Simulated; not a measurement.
Cu2SiO3

```cif
data_structure
_symmetry_space_group_name_H-M 'P 1'
_symmetry_Int_Tables_number 1
_cell_length_a 2.6862
_cell_length_b 2.6863
_cell_length_c 12.4291
_cell_angle_alpha 89.314
_cell_angle_beta 88.876
_cell_angle_gamma 60.001
_cell_volume 77.66
loop_
_atom_site_label
_atom_site_type_symbol
_atom_site_fract_x
_atom_site_fract_y
_atom_site_fract_z
_atom_site_occupancy
Cu1 Cu 0.65300 0.67379 0.10340 1
Cu2 Cu 0.33753 0.34343 0.89025 1
Si1 Si 0.98414 0.02290 0.49636 1
O1 O 0.64464 0.68859 0.56959 1
O2 O 0.32364 0.35720 0.42313 1
O3 O 0.99521 0.00865 0.99682 1
```

Space group P1; a cell that goes back to a database of computed crystals (as listed there, or changed since), not necessarily the ambient phase; started from the Sn2GeTe3-164 prototype, which need not be the ambient phase; changed on purpose from its base cell (shaken); computed without spin polarisation.

These are results of an electronic-structure code, DFT, PBEsol, plane waves, PAW, not measurements.

The density is the valence pseudo-density of a PAW calculation; it isn't the true density close to the nuclei.

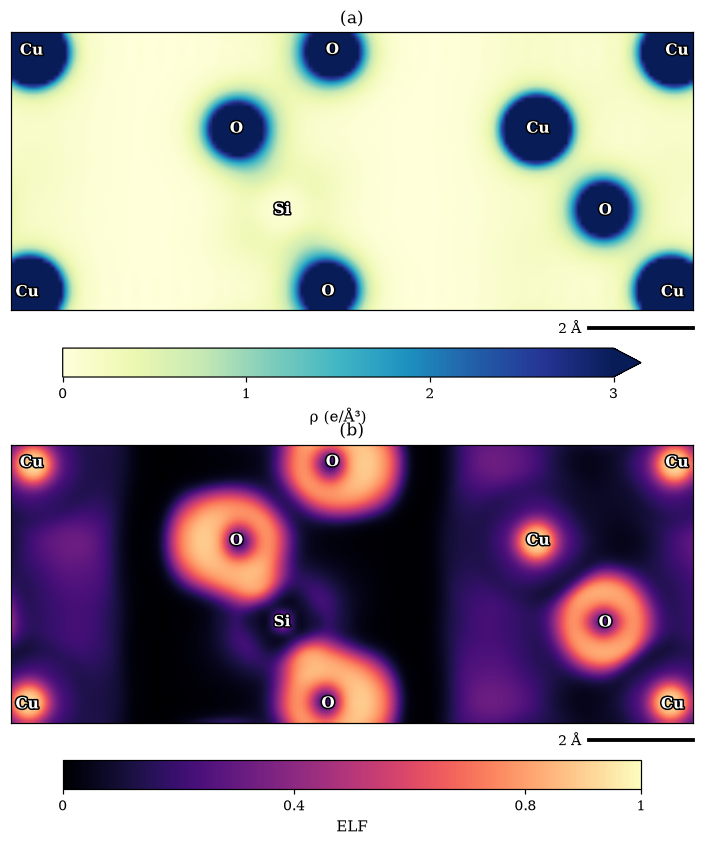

Figure 1. (a) valence electron density; (b) ELF on the (11̄0) plane of the conventional cell.

Question: What do the fields say about this system?

Answer: The section cuts through Cu, Si and O sites.
Si–O (1.80 Å): ρ is about 0.91 e/Å³ halfway; the ELF peaks at about 0.85 between the atoms.
Cu–O (2.04 Å): the density is about 0.52 e/Å³ at the midpoint; the ELF peaks at about 0.80 in the valence shell of O, 0.6 Å from its nucleus, and is about 0.15 at the midpoint; no localised pair shows between them.
The density dies away to nearly zero in the voids.
The ELF also peaks beside O, away from the bonds: lone-pair regions.
The features right at Cu lie inside the PAW spheres, where the map follows smoothed inner orbitals and isn't to be read closely.

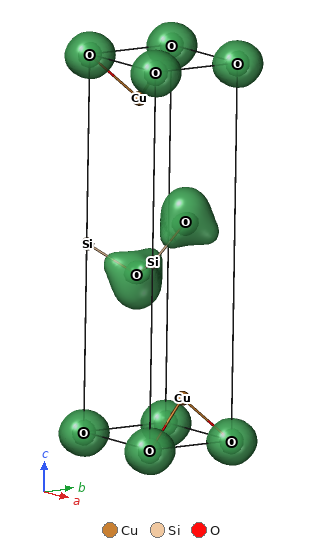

Figure 2. Isosurface of the electron localisation function at 0.7 (green), seen at an oblique angle. Core shells and regions of very low density are left out. Sticks mark near contacts.

Question: Describe the localisation domains.

Answer: The surface consists of two regions on O in which the atom's valence shell and bonds are merged and one region wrapped around O (its valence shell), counted in one cell of 6 atoms. Regions shared between cells count once.

The PBEsol relaxation behind this (6 atoms in its input) took 2.8 min of wall time on 2 threads of Arm Neoverse V1, with a peak memory of 0.47 GiB. The command was `dft run input.yaml --threads 2 --pin off --max-ram 2211MiB --backend cpu --events-out ev --progress --plain --runs-dir out`. The host was shared, and the program was a development build.
